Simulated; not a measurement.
# F3GeH: molecular dynamics, part 2 of 2

The plan is to follow the molecule's vibrations and see whether its bonds hold. The start is relaxed first. Runs: 157 steps of 0.5 fs under a Nosé-Hoover thermostat at 500 K; 166 steps of 0.5 fs under a Langevin thermostat, set from 300 K to 75 K by a schedule; 166 steps of 0.25 fs under a Langevin thermostat at 1500 K. SMILES of the start: [F][GeH]([F])[F].

RHF/def2-SVPD.

**10. Snapshots as a file**

Extended XYZ, with forces in eV/Å:

```xyz
5
time_fs=10.5 T=234 dE=-0.0252
Ge    0.013    0.000    0.103   -0.176   -0.788   -0.309
H     0.154    0.141    1.617   -0.275   -0.348   -0.435
F     1.522    0.014   -0.648    0.654   -0.175   -0.036
F    -0.758    1.293   -0.627   -0.605    0.945   -0.101
F    -0.810   -1.321   -0.637    0.402    0.366    0.881
5
time_fs=21.0 T=177 dE=0.0361
Ge    0.013   -0.022    0.099    1.969    1.744   -0.984
H     0.194    0.035    1.551   -0.115   -0.080    0.902
F     1.535    0.006   -0.701   -0.273   -0.160    0.453
F    -0.764    1.287   -0.625   -0.377    0.724    0.201
F    -0.798   -1.262   -0.596   -1.204   -2.228   -0.573
5
time_fs=31.0 T=393 dE=-0.0854
Ge    0.031   -0.029    0.079    0.129    0.387   -0.862
H     0.070   -0.176    1.564    0.167    0.287    0.259
F     1.532   -0.025   -0.732   -0.107   -0.006    0.399
F    -0.782    1.307   -0.595    0.140    0.117    0.445
F    -0.832   -1.311   -0.577   -0.329   -0.784   -0.241
5
time_fs=41.5 T=278 dE=-0.0202
Ge    0.052   -0.029    0.052   -2.481   -1.415   -0.412
H     0.043   -0.196    1.558    0.260    0.308   -0.208
F     1.527   -0.051   -0.735    0.688    0.042   -0.225
F    -0.793    1.342   -0.538    0.442   -0.433    0.323
F    -0.871   -1.411   -0.566    1.091    1.498    0.523
5
time_fs=52.0 T=305 dE=-0.0733
Ge    0.046   -0.046    0.025   -0.492   -0.891    0.028
H     0.197    0.037    1.530   -0.006   -0.265   -0.185
F     1.567   -0.077   -0.751   -0.480   -0.041    0.010
F    -0.780    1.355   -0.475    0.054   -0.232   -0.288
F    -0.859   -1.444   -0.520    0.924    1.428    0.435
5
time_fs=62.0 T=168 dE=-0.0160
Ge    0.039   -0.071    0.008    2.227    1.178    0.704
H     0.353    0.039    1.463   -0.202   -0.253    0.386
F     1.590   -0.105   -0.764   -1.035   -0.030   -0.025
F    -0.759    1.354   -0.434   -0.257   -0.004   -0.505
F    -0.811   -1.417   -0.462   -0.733   -0.890   -0.560
5
time_fs=72.5 T=200 dE=-0.0393
Ge    0.058   -0.080   -0.002    0.837    0.808    1.542
H     0.302   -0.186    1.479   -0.065    0.257    0.124
F     1.560   -0.136   -0.779    0.067    0.144   -0.517
F    -0.759    1.353   -0.420    0.053   -0.300   -0.283
F    -0.789   -1.442   -0.438   -0.891   -0.908   -0.866
5
time_fs=83.0 T=183 dE=-0.0432
Ge    0.082   -0.081    0.010   -1.603   -1.258    1.124
H     0.204   -0.193    1.518    0.196    0.248   -0.205
F     1.525   -0.156   -0.824    0.750    0.159   -0.605
F    -0.768    1.331   -0.423    0.180   -0.322   -0.238
F    -0.802   -1.510   -0.451    0.476    1.173   -0.076
```

Reading of run 2. The set-point goes from 300 to 75 K in 83 fs, and the last tenth of the run averages 193 K. Such a rate, of order 10^15 K/s, is far beyond any furnace or quench, and the atoms lag the set-point. The bonds all hold.

**11. Run 3**

166 steps of 0.25 fs under a Langevin thermostat at 1500 K, starting from the last frame of an earlier run, with new velocities.

Contents of input.yaml:

```yaml
crystal:
  periodic: [false, false, false]
  atoms:
    - { symbol: Ge, position_ang: [0.081948, -0.081065, 0.010165] }
    - { symbol: H, position_ang: [0.204125, -0.193133, 1.517501] }
    - { symbol: F, position_ang: [1.524695, -0.155674, -0.824113] }
    - { symbol: F, position_ang: [-0.76815, 1.330649, -0.423138] }
    - { symbol: F, position_ang: [-0.802346, -1.509816, -0.45078] }
basis:
  gaussian: { orbitals: def2-SVPD }
hamiltonian:
  xc: hf
md:
  timestep: 0.25
  n_steps: 166
  ensemble: nvt_langevin
  temperature: 1500.0
  initial_velocities: maxwell_boltzmann
  seed: 439270
  friction: 0.02
```

Launch:

```sh
$ dft run input.yaml --threads 2 --pin off --max-ram 3072MiB --backend cpu --events-out ev --progress --plain --runs-dir out
```

What it wrote, shortened:

```text
Warning: RAYON_NUM_THREADS=2 ignored (pool sized by the plan → 2); use --threads N
[...]
Functional definition: HF
[...]
1148 factors; integrals over basis functions are off by at most 3.4e-4 eV
[...]
mean field -64596.80724891 eV, -2373.8888811088 hartree, gradient 1.4e-5 eV, S^2 0.000000; 0 other end points of the search recorded, 0 dependent functions left out
[...]
reference -64596.80724891 eV, -2373.8888811088 hartree; 30, 30 occupied and 85, 85 virtual orbitals, 1148 factors
md step     0: t =     0.00 fs  T =  1200.0 K  F+E_penalty+E_count = -64596.80724891 eV  E_kin = 0.775560 eV  (33 SCF iters)
[...]
md step    21: t =     5.25 fs  T =  1366.0 K  F+E_penalty+E_count = -64596.79250589 eV  E_kin = 0.882849 eV  (34 SCF iters)
[...]
md step    42: t =    10.50 fs  T =  1118.9 K  F+E_penalty+E_count = -64596.68789723 eV  E_kin = 0.723158 eV  (35 SCF iters)
[...]
md step    63: t =    15.75 fs  T =   673.0 K  F+E_penalty+E_count = -64596.61455951 eV  E_kin = 0.434981 eV  (35 SCF iters)
[...]
md step    82: t =    20.50 fs  T =   964.4 K  F+E_penalty+E_count = -64596.57075994 eV  E_kin = 0.623289 eV  (56 SCF iters)
md step    83: t =    20.75 fs  T =   973.8 K  F+E_penalty+E_count = -64596.57147691 eV  E_kin = 0.629353 eV  (35 SCF iters)
```

**12. More of the same log: dynamics from the last frame of an earlier run**

The log, continued, shortened:

```text
md step    84: t =    21.00 fs  T =  1017.3 K  F+E_penalty+E_count = -64596.57232078 eV  E_kin = 0.657503 eV  (35 SCF iters)
[...]
md step   104: t =    26.00 fs  T =   619.6 K  F+E_penalty+E_count = -64596.58067965 eV  E_kin = 0.400449 eV  (35 SCF iters)
[...]
md step   124: t =    31.00 fs  T =  1032.7 K  F+E_penalty+E_count = -64596.72955362 eV  E_kin = 0.667466 eV  (35 SCF iters)
[...]
md step   144: t =    36.00 fs  T =   691.5 K  F+E_penalty+E_count = -64596.76391757 eV  E_kin = 0.446922 eV  (35 SCF iters)
[...]
md step   164: t =    41.00 fs  T =   703.3 K  F+E_penalty+E_count = -64596.73056348 eV  E_kin = 0.454539 eV  (34 SCF iters)
[...]
md step   165: t =    41.25 fs  T =   857.5 K  F+E_penalty+E_count = -64596.73461619 eV  E_kin = 0.554231 eV  (34 SCF iters)
[...]
md step   166: t =    41.50 fs  T =   809.6 K  F+E_penalty+E_count = -64596.73832942 eV  E_kin = 0.523220 eV  (53 SCF iters)
Total energy: -64596.73832942 eV, -2373.8863483643 hartree
Atom 0 at     0.103520    -0.149739     0.056510 Å, force    -0.097453    -1.521673     0.872491 eV/Å
Atom 1 at     0.430504    -0.012367     1.495138 Å, force     0.056559     0.352950     0.489355 eV/Å
Atom 2 at     1.400692    -0.108308    -0.970880 Å, force     1.742199    -0.233817    -0.860727 eV/Å
Atom 3 at    -0.806103     1.005318    -0.694157 Å, force    -1.536362     1.287872    -0.387420 eV/Å
Atom 4 at    -0.614022    -1.683526    -0.141991 Å, force    -0.164942     0.114669    -0.113699 eV/Å
Dipole moment:     0.081586     0.141830     0.597692 e Å
```

Wall time 5.6 min (2 threads of Intel Xeon Platinum 8259CL at 2.50GHz (Skylake/Cascade Lake), shared host); peak memory 0.27 GiB.

**13. What the atoms did**

One step in 7; energies are changes from step 0:

```tsv
time (fs)	T (K)	potential energy change (meV/atom)
0.0	1200	0.0
1.8	1504	-5.9
3.5	1548	-3.7
5.2	1366	2.9
7.0	990	10.7
8.8	1225	17.6
10.5	1119	23.9
12.2	1120	26.7
14.0	861	32.3
15.8	673	38.5
17.5	590	45.6
19.2	692	46.7
21.0	1017	47.0
22.8	849	47.9
24.5	727	48.0
26.2	683	44.1
28.0	970	34.1
29.8	957	22.8
31.5	1008	13.0
33.2	1190	5.8
35.0	799	5.6
36.8	702	10.9
38.5	704	16.0
40.2	538	17.3
41.5	810	13.8
```

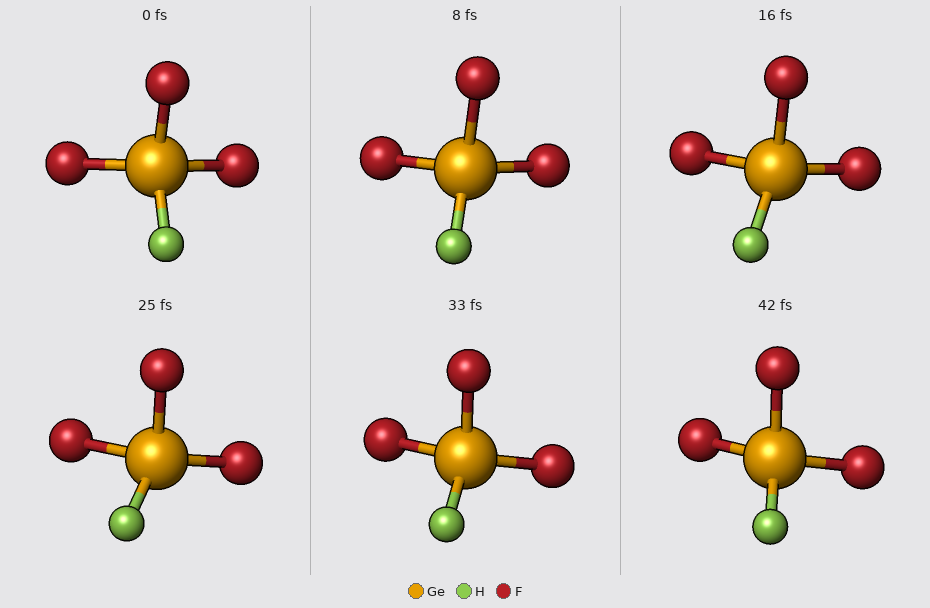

The system at six times, viewed from a chosen angle. Sticks join atoms within a bonding distance in each frame.

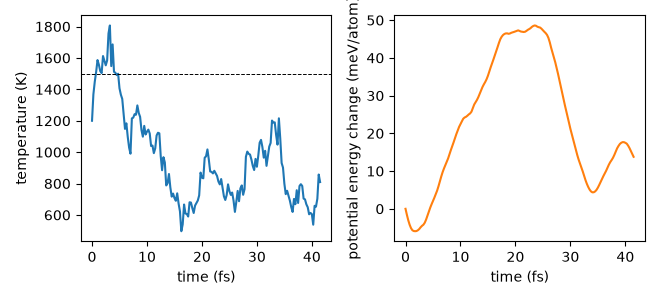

Traces against time; each panel has its own scale. The dashed line is the set temperature.

**14. Snapshots as a file**

Positions (Å) and forces (eV/Å):

```xyz
5
time_fs=5.2 T=1366 dE=0.0147
Ge    0.067   -0.068    0.036    0.996   -1.013   -0.023
H     0.123    0.085    1.561    0.376   -0.266   -0.557
F     1.556   -0.162   -0.875   -1.328    0.270    0.995
F    -0.803    1.271   -0.496   -0.250    0.349   -0.563
F    -0.740   -1.511   -0.431    0.206    0.661    0.148
5
time_fs=10.5 T=1119 dE=0.1194
Ge    0.062   -0.058    0.054    1.518    0.081   -2.367
H     0.105    0.247    1.492    0.462   -0.219    0.800
F     1.574   -0.153   -0.901   -2.061    0.297    1.624
F    -0.843    1.241   -0.588    0.140   -0.302   -0.232
F    -0.690   -1.516   -0.382   -0.059    0.144    0.175
5
time_fs=15.5 T=738 dE=0.1876
Ge    0.069   -0.061    0.059    0.669    2.177   -1.912
H     0.155    0.378    1.529    0.273   -0.614   -0.550
F     1.554   -0.133   -0.919   -1.850    0.181    1.578
F    -0.890    1.247   -0.667    1.062   -1.651    0.651
F    -0.669   -1.526   -0.338   -0.155   -0.093    0.233
5
time_fs=20.8 T=974 dE=0.2358
Ge    0.082   -0.083    0.055   -0.603    2.781   -2.323
H     0.287    0.445    1.461    0.023   -0.635   -0.066
F     1.517   -0.107   -0.918   -0.921   -0.118    0.865
F    -0.898    1.252   -0.713    1.401   -2.349    1.144
F    -0.683   -1.557   -0.299    0.101    0.321    0.380
5
time_fs=26.0 T=620 dE=0.2266
Ge    0.089   -0.116    0.053   -1.695    2.727   -1.899
H     0.372    0.437    1.394   -0.034   -0.407    0.810
F     1.478   -0.098   -0.893    0.578   -0.334   -0.297
F    -0.871    1.218   -0.719    1.098   -2.251    1.079
F    -0.674   -1.600   -0.249    0.052    0.266    0.307
5
time_fs=31.0 T=1033 dE=0.0777
Ge    0.091   -0.130    0.047   -1.302    1.776    0.469
H     0.472    0.324    1.461   -0.436   -0.565   -0.298
F     1.451   -0.091   -0.895    1.511   -0.392   -0.998
F    -0.819    1.155   -0.706    0.192   -1.189    0.642
F    -0.666   -1.633   -0.204    0.035    0.369    0.185
5
time_fs=36.2 T=650 dE=0.0468
Ge    0.094   -0.138    0.044   -0.942   -1.177    0.918
H     0.430    0.163    1.455   -0.050   -0.021    0.595
F     1.423   -0.092   -0.925    2.003   -0.344   -1.225
F    -0.800    1.062   -0.688   -1.225    0.756   -0.357
F    -0.647   -1.679   -0.165    0.214    0.786    0.069
5
time_fs=41.5 T=810 dE=0.0689
Ge    0.103   -0.150    0.057   -0.098   -1.522    0.873
H     0.430   -0.012    1.495    0.057    0.353    0.489
F     1.401   -0.108   -0.971    1.742   -0.234   -0.861
F    -0.806    1.005   -0.694   -1.536    1.288   -0.387
F    -0.614   -1.683   -0.142   -0.165    0.115   -0.114
```

Reading of run 3. Against a set 1500 K the second half averages 839 K with a spread of 159 K. In 42 fs the run doesn't reach equilibrium. The bonding pattern survives the run.

**15. Summary of results**

This closing draws on all 2 parts.

| quantity | value |
| --- | --- |
| relaxation of the start | 2 moves, 0.089 eV lower |
| run 1: length | 157 steps of 0.5 fs |
| run 1: temperature, first and last step | 500 and 177 K |
| run 1: temperature, second half | mean 280 K, from 47 to 528 K |
| run 1: potential energy, second half | +21 meV/atom from this run's first step |
| run 1: largest change of the conserved energy | 0.18 meV/atom |
| run 1: bonds formed or broken | 0 |
| run 2: length | 166 steps of 0.5 fs |
| run 2: temperature, first and last step | 240 and 183 K |
| run 2: temperature, second half | mean 221 K, from 138 to 305 K |
| run 2: potential energy, second half | -8 meV/atom from this run's first step |
| run 2: bonds formed or broken | 0 |
| run 3: length | 166 steps of 0.25 fs |
| run 3: temperature, first and last step | 1200 and 810 K |
| run 3: temperature, second half | mean 839 K, from 538 to 1216 K |
| run 3: potential energy, second half | +25 meV/atom from this run's first step |
| run 3: bonds formed or broken | 0 |

In words: Mean temperatures of the second halves: 280 K, 221 K, 839 K. No bond formed or broke in any run. 42 fs on 5 atoms is far too short and small for converged averages. The nuclei move classically, without zero-point motion, which matters most for hydrogen.
